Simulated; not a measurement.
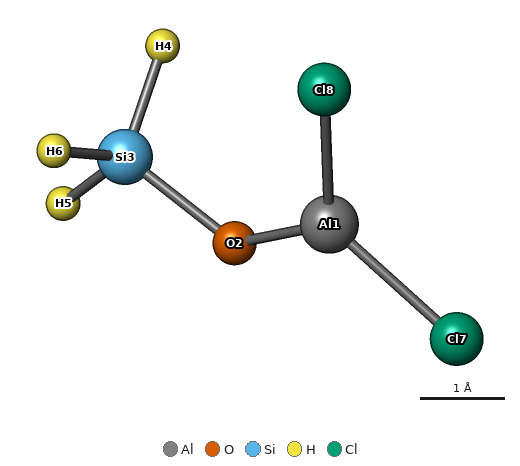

*The starting structure (ball-and-stick view, seen at a tilt; atoms are numbered from 1 in the order of the input). Sticks mark near contacts.*

**Run report: AlSiH3Cl2O, molecular dynamics (part 1 of 3)**

- system: AlSiH3Cl2O
- method: RKS PBE0-D4/STO-3G

It belongs to a series of runs on one base structure; here: dynamics from the start. Figures and captions count atoms from 1; the log counts them from 0 in places.

**The input**
```yaml
crystal:
  periodic: [false, false, false]
  atoms:
    - { symbol: Al, position_ang: [-0.016013, -0.008415, 0.049957] }
    - { symbol: O, position_ang: [0.043423, -0.378618, 1.657187] }
    - { symbol: Si, position_ang: [-1.31541, -0.483724, 2.670284] }
    - { symbol: H, position_ang: [-2.226347, -1.508853, 2.20666] }
    - { symbol: H, position_ang: [-0.825219, -0.827621, 3.984439] }
    - { symbol: H, position_ang: [-2.015438, 0.782127, 2.727075] }
    - { symbol: Cl, position_ang: [1.754422, 0.066059, -1.006799] }
    - { symbol: Cl, position_ang: [-1.802418, 0.378344, -0.925803] }
basis:
  gaussian: { orbitals: STO-3G }
hamiltonian:
  xc: pbe0
  dispersion: d4
md:
  timestep: 1.0
  n_steps: 150
  ensemble: nvt_nose_hoover
  temperature: 100.0
  initial_velocities: maxwell_boltzmann
  seed: 579160
  temperature_schedule:
    - { n_steps: 37, end_temperature: 100.0 }
    - { n_steps: 113, end_temperature: 10.0 }
```

Launched with:
```bash
dft run input.yaml --threads 1 --pin off --max-ram 2048MiB --backend cpu --events-out ev --progress --plain --runs-dir out
```

**The program's output**
```
Engine: dft, aarch64-unknown-linux-gnu
Functional definition: PBE0
  parameter a = 0.25
  parameter kappa = 0.804
  parameter beta = 0.06672455060314922
  exchange = (1 - a)*pbe_x(kappa = kappa, mu = beta*pi^2/3) + a*exact_x
  correlation = pbe_c(beta = beta)
563 factors; integrals over basis functions are off by at most 1.6e-5 eV
mean field evaluation 1: about -41130.0379 eV, gradient 3.5e1 eV
mean field evaluation 2: about -41126.3506 eV, gradient 5.6e1 eV
mean field evaluation 4: about -41134.6826 eV, gradient 1.7e0 eV
mean field evaluation 8: about -41134.6819 eV, gradient 2.6e-2 eV
mean field -41134.68189734 eV, -1511.6716776383 hartree, gradient 5.9e-6 eV, S^2 0.000000; 0 other end points of the search recorded, 0 dependent functions left out
the calculation of the forces begins
reference -41134.68191391 eV, -1511.6716782475 hartree; 36, 36 occupied and 8, 8 virtual orbitals, 563 factors
md step     0: t =     0.00 fs  T =   100.0 K (target 100.0 K)  F+E_penalty+E_count = -41134.88324817 eV  E_kin = 0.077556 eV  conserved = -41134.80569217 eV  (22 SCF iters)
these checks for a lower state are left out or cut short: starts, cluster_reference, orbital_swaps, neighbouring_geometries, increment
563 factors; integrals over basis functions are off by at most 1.6e-5 eV
mean field evaluation 16: about -41134.6888 eV, gradient 4.1e-4 eV
mean field -41134.67893999 eV, -1511.6715689578 hartree, gradient 6.9e-5 eV, S^2 0.000000; 0 other end points of the search recorded, 0 dependent functions left out
the calculation of the forces begins
reference -41134.67895657 eV, -1511.6715695673 hartree; 36, 36 occupied and 8, 8 virtual orbitals, 563 factors
md step     1: t =     1.00 fs  T =    96.5 K (target 100.0 K)  F+E_penalty+E_count = -41134.88044698 eV  E_kin = 0.074849 eV  conserved = -41134.80559761 eV  (21 SCF iters, 3 dispersion substeps)
[... from here on the SCF iterations and repeated set-up lines of each step are left out, up to the last step ...]
md step     2: t =     2.00 fs  T =    87.8 K (target 100.0 K)  F+E_penalty+E_count = -41134.87349718 eV  E_kin = 0.068091 eV  conserved = -41134.80540686 eV  (21 SCF iters, 3 dispersion substeps)
md step     3: t =     3.00 fs  T =    77.4 K (target 100.0 K)  F+E_penalty+E_count = -41134.86525888 eV  E_kin = 0.059993 eV  conserved = -41134.80526837 eV  (19 SCF iters, 3 dispersion substeps)
md step     4: t =     4.00 fs  T =    67.8 K (target 100.0 K)  F+E_penalty+E_count = -41134.85784981 eV  E_kin = 0.052597 eV  conserved = -41134.80526014 eV  (18 SCF iters, 3 dispersion substeps)
md step     5: t =     5.00 fs  T =    59.5 K (target 100.0 K)  F+E_penalty+E_count = -41134.85147723 eV  E_kin = 0.046174 eV  conserved = -41134.80531786 eV  (19 SCF iters, 3 dispersion substeps)
md step     6: t =     6.00 fs  T =    51.7 K (target 100.0 K)  F+E_penalty+E_count = -41134.84535876 eV  E_kin = 0.040064 eV  conserved = -41134.80531875 eV  (19 SCF iters, 3 dispersion substeps)
md step     7: t =     7.00 fs  T =    44.3 K (target 100.0 K)  F+E_penalty+E_count = -41134.83952587 eV  E_kin = 0.034345 eV  conserved = -41134.80521672 eV  (19 SCF iters, 3 dispersion substeps)
md step     8: t =     8.00 fs  T =    39.3 K (target 100.0 K)  F+E_penalty+E_count = -41134.83552538 eV  E_kin = 0.030492 eV  conserved = -41134.80508259 eV  (19 SCF iters, 3 dispersion substeps)
md step     9: t =     9.00 fs  T =    39.2 K (target 100.0 K)  F+E_penalty+E_count = -41134.83538051 eV  E_kin = 0.030416 eV  conserved = -41134.80503083 eV  (19 SCF iters, 3 dispersion substeps)
md step    10: t =    10.00 fs  T =    44.9 K (target 100.0 K)  F+E_penalty+E_count = -41134.83985928 eV  E_kin = 0.034827 eV  conserved = -41134.80512094 eV  (20 SCF iters, 3 dispersion substeps)
md step    11: t =    11.00 fs  T =    54.6 K (target 100.0 K)  F+E_penalty+E_count = -41134.84756709 eV  E_kin = 0.042378 eV  conserved = -41134.80530782 eV  (20 SCF iters, 3 dispersion substeps)
md step    12: t =    12.00 fs  T =    64.9 K (target 100.0 K)  F+E_penalty+E_count = -41134.85563929 eV  E_kin = 0.050327 eV  conserved = -41134.80547182 eV  (20 SCF iters, 3 dispersion substeps)
md step    13: t =    13.00 fs  T =    72.5 K (target 100.0 K)  F+E_penalty+E_count = -41134.86156291 eV  E_kin = 0.056261 eV  conserved = -41134.80551214 eV  (20 SCF iters, 3 dispersion substeps)
md step    14: t =    14.00 fs  T =    76.7 K (target 100.0 K)  F+E_penalty+E_count = -41134.86468702 eV  E_kin = 0.059517 eV  conserved = -41134.80543765 eV  (20 SCF iters, 3 dispersion substeps)
md step    15: t =    15.00 fs  T =    78.7 K (target 100.0 K)  F+E_penalty+E_count = -41134.86607434 eV  E_kin = 0.061043 eV  conserved = -41134.80536303 eV  (19 SCF iters, 3 dispersion substeps)
md step    16: t =    16.00 fs  T =    79.7 K (target 100.0 K)  F+E_penalty+E_count = -41134.86680517 eV  E_kin = 0.061816 eV  conserved = -41134.80538826 eV  (19 SCF iters, 3 dispersion substeps)
md step    17: t =    17.00 fs  T =    79.3 K (target 100.0 K)  F+E_penalty+E_count = -41134.86651499 eV  E_kin = 0.061499 eV  conserved = -41134.80548534 eV  (18 SCF iters, 3 dispersion substeps)
md step    18: t =    18.00 fs  T =    75.8 K (target 100.0 K)  F+E_penalty+E_count = -41134.86380298 eV  E_kin = 0.058814 eV  conserved = -41134.80552941 eV  (18 SCF iters, 3 dispersion substeps)
md step    19: t =    19.00 fs  T =    68.6 K (target 100.0 K)  F+E_penalty+E_count = -41134.85806269 eV  E_kin = 0.053235 eV  conserved = -41134.80543706 eV  (18 SCF iters, 3 dispersion substeps)
md step    20: t =    20.00 fs  T =    59.5 K (target 100.0 K)  F+E_penalty+E_count = -41134.85072591 eV  E_kin = 0.046149 eV  conserved = -41134.80525114 eV  (18 SCF iters, 3 dispersion substeps)
md step    21: t =    21.00 fs  T =    51.9 K (target 100.0 K)  F+E_penalty+E_count = -41134.84463484 eV  E_kin = 0.040270 eV  conserved = -41134.80509813 eV  (19 SCF iters, 3 dispersion substeps)
md step    22: t =    22.00 fs  T =    48.8 K (target 100.0 K)  F+E_penalty+E_count = -41134.84213411 eV  E_kin = 0.037845 eV  conserved = -41134.80508045 eV  (22 SCF iters, 3 dispersion substeps)
md step    23: t =    23.00 fs  T =    50.5 K (target 100.0 K)  F+E_penalty+E_count = -41134.84350764 eV  E_kin = 0.039162 eV  conserved = -41134.80519797 eV  (19 SCF iters, 3 dispersion substeps)
md step    24: t =    24.00 fs  T =    54.9 K (target 100.0 K)  F+E_penalty+E_count = -41134.84697897 eV  E_kin = 0.042551 eV  conserved = -41134.80534996 eV  (20 SCF iters, 3 dispersion substeps)
md step    25: t =    25.00 fs  T =    59.1 K (target 100.0 K)  F+E_penalty+E_count = -41134.85024279 eV  E_kin = 0.045826 eV  conserved = -41134.80541730 eV  (20 SCF iters, 3 dispersion substeps)
md step    26: t =    26.00 fs  T =    61.9 K (target 100.0 K)  F+E_penalty+E_count = -41134.85225472 eV  E_kin = 0.047973 eV  conserved = -41134.80537008 eV  (20 SCF iters, 3 dispersion substeps)
md step    27: t =    27.00 fs  T =    63.9 K (target 100.0 K)  F+E_penalty+E_count = -41134.85366540 eV  E_kin = 0.049548 eV  conserved = -41134.80530019 eV  (20 SCF iters, 3 dispersion substeps)
md step    28: t =    28.00 fs  T =    66.3 K (target 100.0 K)  F+E_penalty+E_count = -41134.85545023 eV  E_kin = 0.051410 eV  conserved = -41134.80532621 eV  (20 SCF iters, 3 dispersion substeps)
md step    29: t =    29.00 fs  T =    68.5 K (target 100.0 K)  F+E_penalty+E_count = -41134.85718187 eV  E_kin = 0.053123 eV  conserved = -41134.80545377 eV  (20 SCF iters, 3 dispersion substeps)
md step    30: t =    30.00 fs  T =    68.2 K (target 100.0 K)  F+E_penalty+E_count = -41134.85694400 eV  E_kin = 0.052890 eV  conserved = -41134.80556409 eV  (20 SCF iters, 3 dispersion substeps)
md step    31: t =    31.00 fs  T =    63.4 K (target 100.0 K)  F+E_penalty+E_count = -41134.85308440 eV  E_kin = 0.049170 eV  conserved = -41134.80553894 eV  (20 SCF iters, 3 dispersion substeps)
md step    32: t =    32.00 fs  T =    54.6 K (target 100.0 K)  F+E_penalty+E_count = -41134.84598321 eV  E_kin = 0.042337 eV  conserved = -41134.80537703 eV  (20 SCF iters, 3 dispersion substeps)
md step    33: t =    33.00 fs  T =    44.8 K (target 100.0 K)  F+E_penalty+E_count = -41134.83809734 eV  E_kin = 0.034734 eV  conserved = -41134.80518747 eV  (20 SCF iters, 3 dispersion substeps)
md step    34: t =    34.00 fs  T =    37.6 K (target 100.0 K)  F+E_penalty+E_count = -41134.83232738 eV  E_kin = 0.029141 eV  conserved = -41134.80509181 eV  (20 SCF iters, 3 dispersion substeps)
md step    35: t =    35.00 fs  T =    34.8 K (target 100.0 K)  F+E_penalty+E_count = -41134.83015945 eV  E_kin = 0.027008 eV  conserved = -41134.80513160 eV  (19 SCF iters, 3 dispersion substeps)
md step    36: t =    36.00 fs  T =    35.9 K (target 100.0 K)  F+E_penalty+E_count = -41134.83102087 eV  E_kin = 0.027836 eV  conserved = -41134.80524233 eV  (19 SCF iters, 3 dispersion substeps)
md step    37: t =    37.00 fs  T =    38.8 K (target 100.0 K)  F+E_penalty+E_count = -41134.83325652 eV  E_kin = 0.030090 eV  conserved = -41134.80530924 eV  (19 SCF iters, 3 dispersion substeps)
md step    38: t =    38.00 fs  T =    42.3 K (target 99.6 K)  F+E_penalty+E_count = -41134.83585664 eV  E_kin = 0.032825 eV  conserved = -41134.80527095 eV  (20 SCF iters, 3 dispersion substeps)
md step    39: t =    39.00 fs  T =    47.1 K (target 98.8 K)  F+E_penalty+E_count = -41134.83935795 eV  E_kin = 0.036521 eV  conserved = -41134.80518738 eV  (20 SCF iters, 3 dispersion substeps)
md step    40: t =    40.00 fs  T =    54.5 K (target 98.0 K)  F+E_penalty+E_count = -41134.84493689 eV  E_kin = 0.042229 eV  conserved = -41134.80518871 eV  (20 SCF iters, 3 dispersion substeps)
md step    41: t =    41.00 fs  T =    64.2 K (target 97.2 K)  F+E_penalty+E_count = -41134.85249447 eV  E_kin = 0.049800 eV  conserved = -41134.80533362 eV  (20 SCF iters, 3 dispersion substeps)
md step    42: t =    42.00 fs  T =    73.6 K (target 96.4 K)  F+E_penalty+E_count = -41134.85980260 eV  E_kin = 0.057093 eV  conserved = -41134.80553555 eV  (19 SCF iters, 3 dispersion substeps)
md step    43: t =    43.00 fs  T =    78.9 K (target 95.6 K)  F+E_penalty+E_count = -41134.86379968 eV  E_kin = 0.061193 eV  conserved = -41134.80564343 eV  (22 SCF iters, 3 dispersion substeps)
md step    44: t =    44.00 fs  T =    78.0 K (target 94.8 K)  F+E_penalty+E_count = -41134.86283910 eV  E_kin = 0.060508 eV  conserved = -41134.80558703 eV  (22 SCF iters, 3 dispersion substeps)
md step    45: t =    45.00 fs  T =    71.9 K (target 94.0 K)  F+E_penalty+E_count = -41134.85775753 eV  E_kin = 0.055797 eV  conserved = -41134.80542963 eV  (22 SCF iters, 3 dispersion substeps)
md step    46: t =    46.00 fs  T =    63.6 K (target 93.2 K)  F+E_penalty+E_count = -41134.85094061 eV  E_kin = 0.049306 eV  conserved = -41134.80529898 eV  (20 SCF iters, 3 dispersion substeps)
md step    47: t =    47.00 fs  T =    55.4 K (target 92.4 K)  F+E_penalty+E_count = -41134.84438732 eV  E_kin = 0.042949 eV  conserved = -41134.80527813 eV  (20 SCF iters, 3 dispersion substeps)
md step    48: t =    48.00 fs  T =    47.8 K (target 91.6 K)  F+E_penalty+E_count = -41134.83843943 eV  E_kin = 0.037093 eV  conserved = -41134.80534203 eV  (19 SCF iters, 3 dispersion substeps)
md step    49: t =    49.00 fs  T =    39.9 K (target 90.8 K)  F+E_penalty+E_count = -41134.83216461 eV  E_kin = 0.030916 eV  conserved = -41134.80538052 eV  (19 SCF iters, 3 dispersion substeps)
md step    50: t =    50.00 fs  T =    30.9 K (target 90.0 K)  F+E_penalty+E_count = -41134.82503219 eV  E_kin = 0.023980 eV  conserved = -41134.80529703 eV  (19 SCF iters, 3 dispersion substeps)
md step    51: t =    51.00 fs  T =    22.7 K (target 89.2 K)  F+E_penalty+E_count = -41134.81834967 eV  E_kin = 0.017570 eV  conserved = -41134.80511406 eV  (20 SCF iters, 3 dispersion substeps)
md step    52: t =    52.00 fs  T =    18.5 K (target 88.5 K)  F+E_penalty+E_count = -41134.81489154 eV  E_kin = 0.014321 eV  conserved = -41134.80497557 eV  (20 SCF iters, 3 dispersion substeps)
md step    53: t =    53.00 fs  T =    20.9 K (target 87.7 K)  F+E_penalty+E_count = -41134.81673768 eV  E_kin = 0.016201 eV  conserved = -41134.80501271 eV  (19 SCF iters, 3 dispersion substeps)
md step    54: t =    54.00 fs  T =    29.3 K (target 86.9 K)  F+E_penalty+E_count = -41134.82332535 eV  E_kin = 0.022689 eV  conserved = -41134.80520488 eV  (20 SCF iters, 3 dispersion substeps)
md step    55: t =    55.00 fs  T =    40.0 K (target 86.1 K)  F+E_penalty+E_count = -41134.83174022 eV  E_kin = 0.031042 eV  conserved = -41134.80540029 eV  (20 SCF iters, 3 dispersion substeps)
md step    56: t =    56.00 fs  T =    49.5 K (target 85.3 K)  F+E_penalty+E_count = -41134.83896625 eV  E_kin = 0.038376 eV  conserved = -41134.80546823 eV  (20 SCF iters, 3 dispersion substeps)
md step    57: t =    57.00 fs  T =    56.2 K (target 84.5 K)  F+E_penalty+E_count = -41134.84387269 eV  E_kin = 0.043554 eV  conserved = -41134.80540902 eV  (21 SCF iters, 3 dispersion substeps)
md step    58: t =    58.00 fs  T =    60.9 K (target 83.7 K)  F+E_penalty+E_count = -41134.84726194 eV  E_kin = 0.047264 eV  conserved = -41134.80532827 eV  (20 SCF iters, 3 dispersion substeps)
md step    59: t =    59.00 fs  T =    65.2 K (target 82.9 K)  F+E_penalty+E_count = -41134.85029470 eV  E_kin = 0.050555 eV  conserved = -41134.80533109 eV  (20 SCF iters, 3 dispersion substeps)
md step    60: t =    60.00 fs  T =    68.8 K (target 82.1 K)  F+E_penalty+E_count = -41134.85288627 eV  E_kin = 0.053327 eV  conserved = -41134.80543221 eV  (19 SCF iters, 3 dispersion substeps)
md step    61: t =    61.00 fs  T =    69.7 K (target 81.3 K)  F+E_penalty+E_count = -41134.85346908 eV  E_kin = 0.054093 eV  conserved = -41134.80554351 eV  (21 SCF iters, 3 dispersion substeps)
md step    62: t =    62.00 fs  T =    66.1 K (target 80.5 K)  F+E_penalty+E_count = -41134.85033493 eV  E_kin = 0.051248 eV  conserved = -41134.80554480 eV  (22 SCF iters, 3 dispersion substeps)
md step    63: t =    63.00 fs  T =    57.7 K (target 79.7 K)  F+E_penalty+E_count = -41134.84345260 eV  E_kin = 0.044783 eV  conserved = -41134.80539508 eV  (20 SCF iters, 3 dispersion substeps)
md step    64: t =    64.00 fs  T =    47.5 K (target 78.9 K)  F+E_penalty+E_count = -41134.83507453 eV  E_kin = 0.036844 eV  conserved = -41134.80518796 eV  (20 SCF iters, 3 dispersion substeps)
md step    65: t =    65.00 fs  T =    39.2 K (target 78.1 K)  F+E_penalty+E_count = -41134.82833561 eV  E_kin = 0.030413 eV  conserved = -41134.80507376 eV  (20 SCF iters, 3 dispersion substeps)
md step    66: t =    66.00 fs  T =    35.1 K (target 77.3 K)  F+E_penalty+E_count = -41134.82499421 eV  E_kin = 0.027197 eV  conserved = -41134.80511708 eV  (20 SCF iters, 3 dispersion substeps)
md step    67: t =    67.00 fs  T =    34.4 K (target 76.5 K)  F+E_penalty+E_count = -41134.82445317 eV  E_kin = 0.026698 eV  conserved = -41134.80523750 eV  (20 SCF iters, 3 dispersion substeps)
md step    68: t =    68.00 fs  T =    35.2 K (target 75.7 K)  F+E_penalty+E_count = -41134.82492078 eV  E_kin = 0.027266 eV  conserved = -41134.80530376 eV  (23 SCF iters, 3 dispersion substeps)
md step    69: t =    69.00 fs  T =    36.0 K (target 74.9 K)  F+E_penalty+E_count = -41134.82536304 eV  E_kin = 0.027920 eV  conserved = -41134.80526466 eV  (18 SCF iters, 3 dispersion substeps)
md step    70: t =    70.00 fs  T =    37.6 K (target 74.1 K)  F+E_penalty+E_count = -41134.82631125 eV  E_kin = 0.029134 eV  conserved = -41134.80518266 eV  (19 SCF iters, 3 dispersion substeps)
md step    71: t =    71.00 fs  T =    41.3 K (target 73.3 K)  F+E_penalty+E_count = -41134.82895505 eV  E_kin = 0.031996 eV  conserved = -41134.80516400 eV  (20 SCF iters, 3 dispersion substeps)
md step    72: t =    72.00 fs  T =    47.3 K (target 72.5 K)  F+E_penalty+E_count = -41134.83353727 eV  E_kin = 0.036709 eV  conserved = -41134.80526216 eV  (20 SCF iters, 3 dispersion substeps)
md step    73: t =    73.00 fs  T =    53.9 K (target 71.7 K)  F+E_penalty+E_count = -41134.83853322 eV  E_kin = 0.041803 eV  conserved = -41134.80542813 eV  (20 SCF iters, 3 dispersion substeps)
md step    74: t =    74.00 fs  T =    57.8 K (target 70.9 K)  F+E_penalty+E_count = -41134.84139206 eV  E_kin = 0.044844 eV  conserved = -41134.80554217 eV  (19 SCF iters, 3 dispersion substeps)
md step    75: t =    75.00 fs  T =    56.9 K (target 70.1 K)  F+E_penalty+E_count = -41134.84035448 eV  E_kin = 0.044144 eV  conserved = -41134.80551050 eV  (22 SCF iters, 3 dispersion substeps)
md step    76: t =    76.00 fs  T =    51.7 K (target 69.3 K)  F+E_penalty+E_count = -41134.83586225 eV  E_kin = 0.040100 eV  conserved = -41134.80535470 eV  (20 SCF iters, 3 dispersion substeps)
md step    77: t =    77.00 fs  T =    45.0 K (target 68.5 K)  F+E_penalty+E_count = -41134.83022600 eV  E_kin = 0.034879 eV  conserved = -41134.80520292 eV  (20 SCF iters, 3 dispersion substeps)
md step    78: t =    78.00 fs  T =    39.5 K (target 67.7 K)  F+E_penalty+E_count = -41134.82573921 eV  E_kin = 0.030664 eV  conserved = -41134.80516357 eV  (20 SCF iters, 3 dispersion substeps)
md step    79: t =    79.00 fs  T =    36.3 K (target 66.9 K)  F+E_penalty+E_count = -41134.82305281 eV  E_kin = 0.028132 eV  conserved = -41134.80522173 eV  (19 SCF iters, 3 dispersion substeps)
md step    80: t =    80.00 fs  T =    34.3 K (target 66.2 K)  F+E_penalty+E_count = -41134.82135885 eV  E_kin = 0.026591 eV  conserved = -41134.80526928 eV  (19 SCF iters, 3 dispersion substeps)
md step    81: t =    81.00 fs  T =    32.8 K (target 65.4 K)  F+E_penalty+E_count = -41134.81996900 eV  E_kin = 0.025435 eV  conserved = -41134.80522867 eV  (19 SCF iters, 3 dispersion substeps)
md step    82: t =    82.00 fs  T =    32.5 K (target 64.6 K)  F+E_penalty+E_count = -41134.81948252 eV  E_kin = 0.025240 eV  conserved = -41134.80512888 eV  (18 SCF iters, 3 dispersion substeps)
```

Time and hardware: the PBE0-D4/STO-3G dynamics run behind this (8 atoms in its input) took 5.5 min on one thread of Arm Neoverse V2, with a peak memory of 0.11 GiB. The host was shared, so the time is rough. The program was a development build.
